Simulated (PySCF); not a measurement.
## NMR shielding calculation of C₄H₁₀SSi

The run: NMR shielding calculation of C₄H₁₀SSi. Method and program: GIAO OLYP/pcSseg-1 NMR shielding, non-relativistic, gas phase (PySCF 2.14.0).

The run did not end well. The geometry comes from this level: GFN2-xTB.

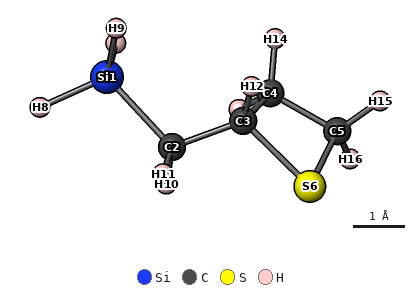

*The structure as given in the input (ball-and-stick view, seen at a tilt; atoms are numbered from 1 in the order of the input).*

Bond lengths as drawn: C–C 1.51 to 1.53 Å, C–H 1.09 Å, C–S 1.83 to 1.86 Å, C–Si 1.91 Å and H–Si 1.46 Å.

**Input**
```
{"job": {"kind": "nmr", "xc": "OLYP", "basis": "pcSseg-1", "pop": true, "scf": {"diis": false, "max_cycle": 78}}, "charge": 0, "multiplicity": 1}
Si     2.297746    -0.546578    -0.468816
C      0.667686     0.112835    -1.204965
C     -0.245066     0.698081    -0.159069
C     -0.888963    -0.278241     0.829408
C     -2.313542     0.259320     0.707716
S     -1.906351     1.252305    -0.775965
H      2.019100    -1.635940     0.469185
H      3.128657    -1.037312    -1.566704
H      2.972454     0.543364     0.237775
H      0.139374    -0.682595    -1.734628
H      0.892176     0.882976    -1.946042
H      0.225743     1.547974     0.338895
H     -0.818857    -1.302744     0.463868
H     -0.473291    -0.239419     1.836413
H     -2.615932     0.913335     1.523503
H     -3.088534    -0.478417     0.515159
```

The first line tells a small driver script what to run in PySCF; the rest is the geometry in Å.

Run as:
```bash
OMP_NUM_THREADS=1 python <driver script> task.json out
```

**Output**
```
final grid: 122224 points
cycle   1  E = -845.9198456596  dE =  3.313e-01  |g| = 4.529e-01  |ddm| = 3.659e+00
cycle   2  E = -845.8407271492  dE =  7.912e-02  |g| = 7.058e-01  |ddm| = 1.347e+00
cycle   3  E = -845.5821090553  dE =  2.586e-01  |g| = 1.234e+00  |ddm| = 1.951e+00
cycle   4  E = -844.3775142784  dE =  1.205e+00  |g| = 2.301e+00  |ddm| = 4.155e+00
cycle   5  E = -833.5537203570  dE =  1.082e+01  |g| = 6.362e+00  |ddm| = 1.016e+01
cycle   6  E = -791.5552047432  dE =  4.200e+01  |g| = 7.454e+00  |ddm| = 4.957e+01
cycle   7  E = -691.8506399410  dE =  9.970e+01  |g| = 1.845e+01  |ddm| = 5.074e+01
cycle   8  E = -603.5369915227  dE =  8.831e+01  |g| = 2.141e+01  |ddm| = 5.688e+01
cycle   9  E = -594.9925298210  dE =  8.544e+00  |g| = 2.011e+01  |ddm| = 5.756e+01
cycle  10  E = -403.5810826240  dE =  1.914e+02  |g| = 3.019e+01  |ddm| = 5.692e+01
[... 58 cycles left out ...]
cycle  69  E = -464.8047778740  dE = -1.390e+02  |g| = 3.196e+01  |ddm| = 5.210e+01
cycle  70  E = -325.8431084931  dE =  1.390e+02  |g| = 3.082e+01  |ddm| = 5.210e+01
cycle  71  E = -464.8047778740  dE = -1.390e+02  |g| = 3.196e+01  |ddm| = 5.210e+01
cycle  72  E = -325.8431084931  dE =  1.390e+02  |g| = 3.082e+01  |ddm| = 5.210e+01
cycle  73  E = -464.8047778740  dE = -1.390e+02  |g| = 3.196e+01  |ddm| = 5.210e+01
cycle  74  E = -325.8431084931  dE =  1.390e+02  |g| = 3.082e+01  |ddm| = 5.210e+01
cycle  75  E = -464.8047778740  dE = -1.390e+02  |g| = 3.196e+01  |ddm| = 5.210e+01
cycle  76  E = -325.8431084931  dE =  1.390e+02  |g| = 3.082e+01  |ddm| = 5.210e+01
cycle  77  E = -464.8047778740  dE = -1.390e+02  |g| = 3.196e+01  |ddm| = 5.210e+01
cycle  78  E = -325.8431084931  dE =  1.390e+02  |g| = 3.082e+01  |ddm| = 5.210e+01
SCF not converged, last energy = -325.8431084931
```

**Outcome**

| quantity | value |
| --- | --- |
| outcome | not converged |
| total energy | −325.843108 hartree |
| HOMO | −92.52 eV |
| LUMO | −91.12 eV |
| dipole moment | 610.58 D |
| hardware | 1 CPU thread, shared host |
| wall time | 1.8 min |
| peak memory | 0.48 GiB |

**Diagnosis**

Some settings of this run were drawn to be unusual or wrong. The run did not converge. At least one of its steps failed, so the values that rest on that step are not results.

Hardware used: one thread of Intel Xeon Platinum 8488C. The machine was shared with other jobs.
